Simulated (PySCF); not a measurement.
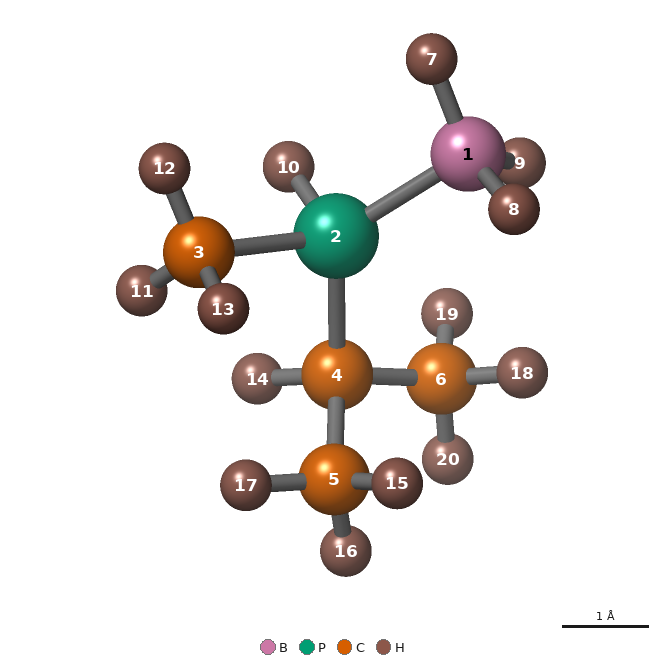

Geometry: a frame of a GFN2-xTB molecular-dynamics simulation, not a minimum.

Estimate the angles B1–P2–C4, B1–P2–H10, P2–B1–H7, P2–B1–H8, P2–C3–H13, C3–P2–C4, C3–P2–H10, C4–C5–H16, C4–C6–H18, C4–C6–H19, C4–C6–H20, C5–C4–H14.

```
    angle  degrees
 B1–P2–C4    126.0
B1–P2–H10    104.9
 P2–B1–H7    104.3
 P2–B1–H8    108.7
P2–C3–H13    105.1
 C3–P2–C4    101.3
C3–P2–H10     95.5
C4–C5–H16    102.8
C4–C6–H18    111.2
C4–C6–H19    116.8
C4–C6–H20    112.6
C5–C4–H14    110.0
```

The PBE0/pcSseg-1 NMR shielding run behind this (20 atoms in its input) took 72 s of wall time on one thread (processor not recorded).
